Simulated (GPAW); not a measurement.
# Electron bands of PtSeS

Two layers of PtSeS; a = 3.617 Å in the plane. These bands were computed with LDA in GPAW (a plane-wave cutoff of 450 eV). Dots are the computed points. Zero is the top of the valence band.

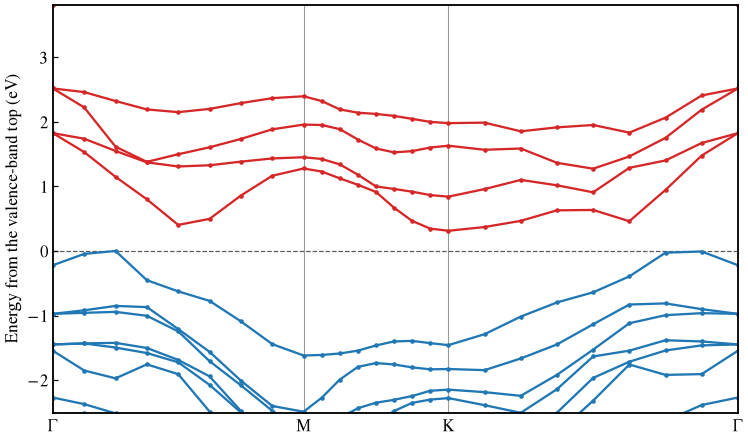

**Where on the path is the highest filled state?** Between Γ and M (about 25 % of the way from Γ). Another maximum, between Γ and K (about 12 % of the way from Γ), lies only 8 meV lower.

**Where does the lowest empty state lie?** At K.

**Is the gap on this path direct, and how large is it?** Indirect, 0.31 eV; the smallest vertical gap is 0.86 eV.

Spin–orbit coupling is left out.

Measured cost of this study's runs, whether or not they are used above (GPAW, LDA, PtSeS, 6 atoms, cutoff 450 eV), all on 8 MPI ranks of Arm Neoverse V1, shared host:

| run | k-mesh | wall time |
| --- | --- | --- |
| SCF | 12×12×1 | 39 s |
| bands | – | 61 s |

Each time is that of one step. Some steps read the files of earlier runs, which need not all be listed here.
